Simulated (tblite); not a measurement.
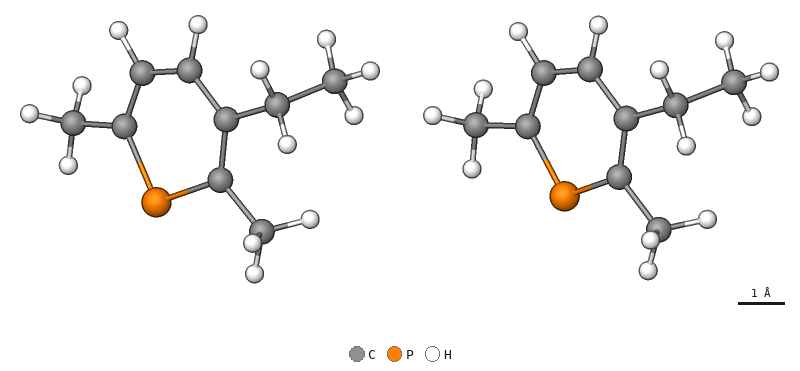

Two geometries of C$_{9}$H$_{13}$P, drawn at one scale. One is the start of a relaxation, the other its converged end. The picture is a ball-and-stick view, seen at a tilt.

These are results of GFN2-xTB geometry optimisation, gas phase in tblite, not measurements. 

### Which one is relaxed?

The right one is the relaxed one. The atom that moves furthest after the best rigid fit is the P atom (0.24 Å). Largest moves by element: P 0.24 Å, H 0.16 Å, C 0.09 Å. Near-neighbour distances that change, for instance: C–P 1.865 → 1.747 Å, C–P 1.838 → 1.741 Å, C–H 1.111 → 1.082 Å, C–C 1.414 → 1.388 Å. Bond angles that change, for instance: H–C–H 104.3° → 107.8°, C–C–P 121.8° → 124.3°, C–C–H 112.0° → 110.0°. Over 45 geometry steps the energy falls by 42.5 kJ/mol. The run took 0.67 s on 1 thread of Arm Neoverse N1 (shared host).
